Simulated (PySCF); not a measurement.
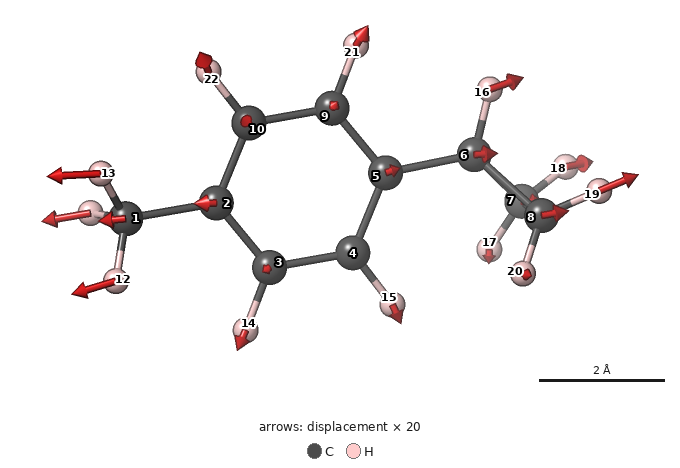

A relaxation of C₁₀H₁₂. The starting structure is drawn; red arrows show the displacements, 20 times their true length. The two geometries are superimposed by the best rigid fit.

The picture is a ball-and-stick view, seen at a tilt.

The start comes from GFN2-xTB.

Method: PBE0-D3(BJ)/def2-SVP geometry optimisation, gas phase in PySCF 2.14.0, density-fitted response routines. 

What happened in the run?

The largest move after the best rigid fit is that of an H atom, 0.044 Å. Largest moves by element: H 0.044 Å, C 0.024 Å. Some distances before and after: C–H 1.081 → 1.094 Å, C–C 1.381 → 1.392 Å, C–C 1.479 → 1.486 Å. The energy falls by 1.31 kcal/mol in 4 geometry steps. The largest force component goes from 0.52 to 0.0043 eV/Å.

Run time: the PBE0-D3(BJ)/def2-SVP geometry optimisation behind this (22 atoms in its input) took 2.2 min on one thread (processor not recorded).
